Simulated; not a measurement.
# States across CoFe/AlN/CoFe

The density of states of CoFe/AlN/CoFe, layer by layer along the current (PBE). Dotted lines bound the barrier, the dashed one is the Fermi level; the scale's end colour stands for higher values too. The parts are CoFe B2 (001) sqrt2 x sqrt2, AlN rock salt (001) sqrt2 x sqrt2 and CoFe B2 (001) sqrt2 x sqrt2. To fit on one net, parts of the stack are strained in the plane by up to 1.3 %. The stack stands between vacuum, so its outermost layers are free surfaces.

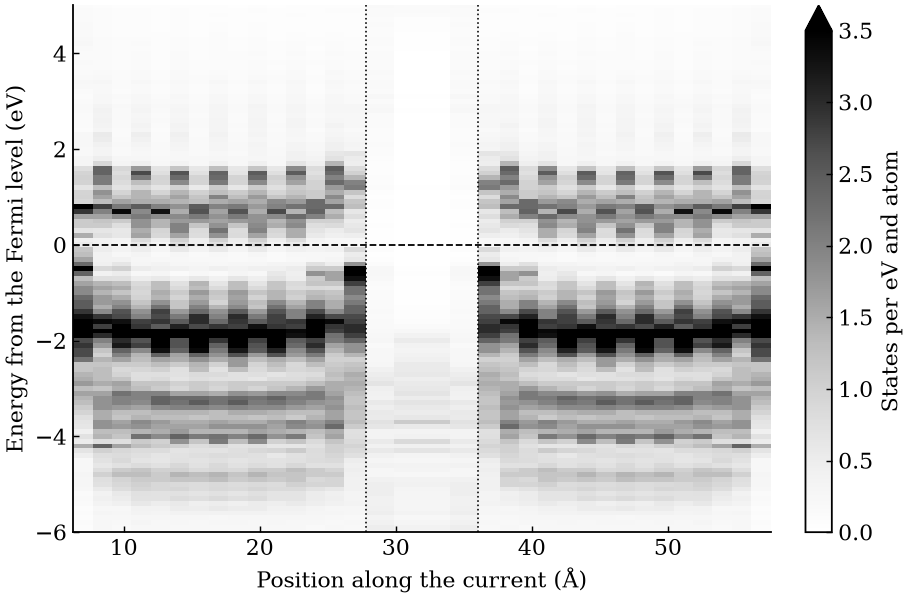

Within 0.15 eV of the Fermi level the layers inside both electrodes have 0.29 to 0.79 (Fe) and 0.31 to 0.43 (Co) states per eV and atom; the barrier's first layer has 0.053 (Al/N), its last one 0.053 (Al/N), and those between them about 0.0094. States of a metal reach a little way into an insulator beside it; here few of them are left in the middle.

Values given without a source come from calculations.

Cost of the run (SCF, transmission and DOS, PBE, spin-polarised, Al2Fe7Co8N2, 76 atoms, k-mesh 8×8×1, cutoff 420 eV): 76 s of wall time on 1 × NVIDIA GB200 with 8 threads of Arm Neoverse V2, shared host.
